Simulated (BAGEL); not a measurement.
**C3H4ClN (SMILES [H]/N=C\C(=C)Cl) at RI-MP2/6-31G(d) (density fitting with qzvpp-jkfit, spherical functions)**

Aim: the energy change on altering one bond length of C3H4ClN at RI-MP2/6-31G* (density fitting with qzvpp-jkfit, spherical functions), from 2 runs. 

Program for the calculation: BAGEL 1.2.2.

23 further runs of the same task are left out: 23 set aside as unsound or not needed.

## 1. The structure to begin with

The species is C3H4ClN (9 atoms), meant as a singlet with charge 0. As SMILES, `[H]/N=C\C(=C)Cl`. Geometry: relaxed at GFN2-xTB. This is one conformer, not always the lowest.

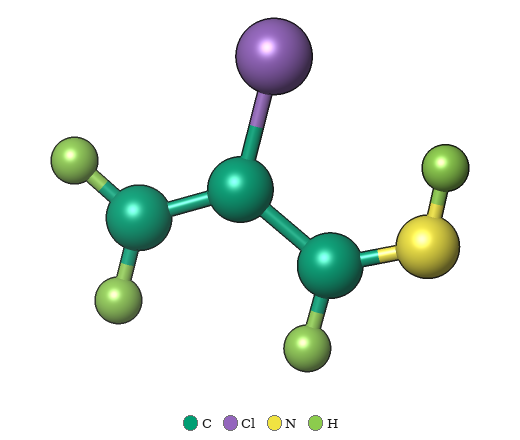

The structure, seen from a chosen angle (carbon teal, chlorine purple, nitrogen yellow, hydrogen green).

## 2. The energy at RI-MP2/6-31G(d) (density fitting with qzvpp-jkfit, spherical functions)

input.json

```json
{ "bagel" : [

{
  "title" : "molecule",
  "basis" : "6-31gs.json",
  "df_basis" : "qzvpp-jkfit",
  "angstrom" : true,
  "geometry" : [
    { "atom" : "C", "xyz" : [      -0.386540,       0.158860,       1.487680 ] },
    { "atom" : "C", "xyz" : [       0.195130,       0.253800,       0.296550 ] },
    { "atom" : "Cl", "xyz" : [       1.568180,       1.290290,       0.062340 ] },
    { "atom" : "C", "xyz" : [      -0.253240,      -0.485980,      -0.891080 ] },
    { "atom" : "N", "xyz" : [       0.229440,      -0.464960,      -2.048290 ] },
    { "atom" : "H", "xyz" : [      -1.236850,      -0.485080,       1.629380 ] },
    { "atom" : "H", "xyz" : [      -0.038740,       0.709410,       2.343940 ] },
    { "atom" : "H", "xyz" : [      -1.114670,      -1.125850,      -0.721880 ] },
    { "atom" : "H", "xyz" : [       1.037310,       0.149520,      -2.158640 ] }
  ]
},

{ "title" : "hf" },

{ "title" : "mp2", "ncore" : 9 }

]}
```

The basis set 6-31G* is read from a file made from the Basis Set Exchange's data (not shown).

Started as:

```console
$ BAGEL_NUM_THREADS=1 BAGEL input.json > input.out
```

The log of the run:

```text
* using 1 threads per process

  ===============================================================
  ===============================================================

  *** Geometry ***

  { "atom" : "C", "xyz" : [     -0.730455,      0.300202,      2.811308 ] },
  { "atom" : "C", "xyz" : [      0.368742,      0.479612,      0.560398 ] },
  { "atom" : "Cl", "xyz" : [      2.963431,      2.438295,      0.117806 ] },
  { "atom" : "C", "xyz" : [     -0.478554,     -0.918369,     -1.683897 ] },
  { "atom" : "N", "xyz" : [      0.433579,     -0.878647,     -3.870707 ] },
  { "atom" : "H", "xyz" : [     -2.337308,     -0.916668,      3.079082 ] },
  { "atom" : "H", "xyz" : [     -0.073208,      1.340591,      4.429405 ] },
  { "atom" : "H", "xyz" : [     -2.106421,     -2.127548,     -1.364155 ] },
  { "atom" : "H", "xyz" : [      1.960232,      0.282552,     -4.079238 ] },

  Number of auxiliary basis functions:      502

  Since a DF basis is specified, we compute 2- and 3-index integrals:
    o Being stored without compression. Storage requirement is 0.027 GB

  Number of basis functions:       82
  Number of electrons      :       46

    * METHOD: MOLECULE                             0.27

  *** RHF ***

  === Nuclear Repulsion ===
   199.8404020355

      * DIIS with orbital gradients will be used.

  === RHF iteration (6-31gs.json) ===
      0       -629.63136156          0.01794203           0.08
      1       -629.75047447          0.01194991           0.08
      2       -629.81138105          0.00211796           0.08
      3       -629.81465369          0.00063906           0.08
      4       -629.81494710          0.00018915           0.08
      5       -629.81499678          0.00008796           0.08
      6       -629.81500519          0.00004188           0.09
      7       -629.81500697          0.00001002           0.08
      8       -629.81500710          0.00000382           0.08
      9       -629.81500711          0.00000208           0.08
     10       -629.81500711          0.00000066           0.08
     11       -629.81500711          0.00000023           0.08
     12       -629.81500711          0.00000011           0.08
     13       -629.81500711          0.00000004           0.08
     14       -629.81500711          0.00000001           0.08
     15       -629.81500711          0.00000001           0.08
    * SCF iteration converged.

    * Permanent dipole moment:
           (    0.357342,    -0.032692,    -1.020495) a.u.

    * METHOD: HF                                   1.44

  *** RHF ***

  === Nuclear Repulsion ===
   199.8404020355

      * DIIS with orbital gradients will be used.

  === RHF iteration (6-31gs.json) ===
      0       -629.81500711          0.00000000           0.08
    * SCF iteration converged.

    * Permanent dipole moment:
           (    0.357342,    -0.032692,    -1.020495) a.u.

  === DF-MP2 calculation ===

    * freezing 9 orbitals
    * 3-index integral transformation done
    * assembly done

      MP2 correlation energy:   -0.6597259142      0.05

      MP2 total energy:       -630.4747330278

    * METHOD: MP2                                  0.22

  ===============================================================
```

It took 2.2 s on 1 thread of Arm Neoverse V2, shared host; peak memory 0.12 GiB.

## 3. The distorted shape

mp2.json

```json
{ "bagel" : [

{
  "title" : "molecule",
  "basis" : "6-31gs.json",
  "df_basis" : "qzvpp-jkfit",
  "angstrom" : "true",
  "geometry" : [
    { "atom" : "C", "xyz" : [      -0.162360,       0.528742,       2.081482 ] },
    { "atom" : "C", "xyz" : [       0.419310,       0.623682,       0.890352 ] },
    { "atom" : "Cl", "xyz" : [       1.792360,       1.660172,       0.656142 ] },
    { "atom" : "C", "xyz" : [      -0.253240,      -0.485980,      -0.891080 ] },
    { "atom" : "N", "xyz" : [       0.229440,      -0.464960,      -2.048290 ] },
    { "atom" : "H", "xyz" : [      -1.012670,      -0.115198,       2.223182 ] },
    { "atom" : "H", "xyz" : [       0.185440,       1.079292,       2.937742 ] },
    { "atom" : "H", "xyz" : [      -1.114670,      -1.125850,      -0.721880 ] },
    { "atom" : "H", "xyz" : [       1.037310,       0.149520,      -2.158640 ] }
  ]
},

{ "title" : "hf" },

{ "title" : "mp2", "ncore" : 9 }

]}
```

The basis set 6-31G* is read from a file made from the Basis Set Exchange's data (not shown).

Started as:

```console
$ BAGEL_NUM_THREADS=1 BAGEL mp2.json > mp2.out
```

The log of the run:

```text
* using 1 threads per process

  ===============================================================
  ===============================================================

  *** Geometry ***

  { "atom" : "C", "xyz" : [     -0.306816,      0.999178,      3.933431 ] },
  { "atom" : "C", "xyz" : [      0.792381,      1.178588,      1.682521 ] },
  { "atom" : "Cl", "xyz" : [      3.387070,      3.137270,      1.239929 ] },
  { "atom" : "C", "xyz" : [     -0.478554,     -0.918369,     -1.683897 ] },
  { "atom" : "N", "xyz" : [      0.433579,     -0.878647,     -3.870707 ] },
  { "atom" : "H", "xyz" : [     -1.913669,     -0.217693,      4.201205 ] },
  { "atom" : "H", "xyz" : [      0.350431,      2.039566,      5.551528 ] },
  { "atom" : "H", "xyz" : [     -2.106421,     -2.127548,     -1.364155 ] },
  { "atom" : "H", "xyz" : [      1.960232,      0.282552,     -4.079238 ] },

  Number of auxiliary basis functions:      502

  Since a DF basis is specified, we compute 2- and 3-index integrals:
    o Being stored without compression. Storage requirement is 0.027 GB

  Number of basis functions:       82
  Number of electrons      :       46

    * METHOD: MOLECULE                             0.26

  *** RHF ***

  === Nuclear Repulsion ===
   180.6469155255

      * DIIS with orbital gradients will be used.

  === RHF iteration (6-31gs.json) ===
      0       -629.52210933          0.01783054           0.08
      1       -629.61816022          0.01308262           0.08
      2       -629.69415255          0.00259673           0.08
      3       -629.69929555          0.00078530           0.08
      4       -629.70005362          0.00034411           0.08
      5       -629.70025170          0.00015902           0.08
      6       -629.70028913          0.00008296           0.09
      7       -629.70029726          0.00002133           0.08
      8       -629.70029770          0.00001143           0.08
      9       -629.70029777          0.00000479           0.08
     10       -629.70029779          0.00000163           0.08
     11       -629.70029780          0.00000072           0.08
     12       -629.70029780          0.00000038           0.08
     13       -629.70029780          0.00000018           0.08
     14       -629.70029780          0.00000007           0.08
     15       -629.70029780          0.00000004           0.08
     16       -629.70029780          0.00000001           0.08
     17       -629.70029780          0.00000001           0.08
    * SCF iteration converged.

    * Permanent dipole moment:
           (    0.405640,     0.176587,    -0.485104) a.u.

    * METHOD: HF                                   1.59

  *** RHF ***

  === Nuclear Repulsion ===
   180.6469155255

      * DIIS with orbital gradients will be used.

  === RHF iteration (6-31gs.json) ===
      0       -629.70029780          0.00000000           0.08
    * SCF iteration converged.

    * Permanent dipole moment:
           (    0.405640,     0.176587,    -0.485105) a.u.

  === DF-MP2 calculation ===

    * freezing 9 orbitals
    * 3-index integral transformation done
    * assembly done

      MP2 correlation energy:   -0.6783030989      0.05

      MP2 total energy:       -630.3786008967

    * METHOD: MP2                                  0.23

  ===============================================================
```

Wall time 2.3 s (1 thread of Arm Neoverse V2, shared host); peak memory 0.12 GiB.

## 4. What came out

At RI-MP2/6-31G* (density fitting with qzvpp-jkfit, spherical functions), 9 core orbitals frozen:

| quantity | value |
| --- | --- |
| first shape: total energy | -630.47473 Eh |
| first shape: correlation energy (9 core orbitals frozen) | -659.7 mEh |
| distorted shape: total energy | -630.37860 Eh |
| distorted shape: correlation energy (9 core orbitals frozen) | -678.3 mEh |
| energy change with the C2–C4 bond stretched from 1.469 to 2.204 Å | 2.616 eV |

In words: With the C2–C4 bond stretched from 1.469 to 2.204 Å the energy rises by 2.62 eV (252 kJ/mol). The first shape isn't relaxed at this level, so the change isn't measured from a minimum. A restricted reference can't describe the breaking bond well at this length.
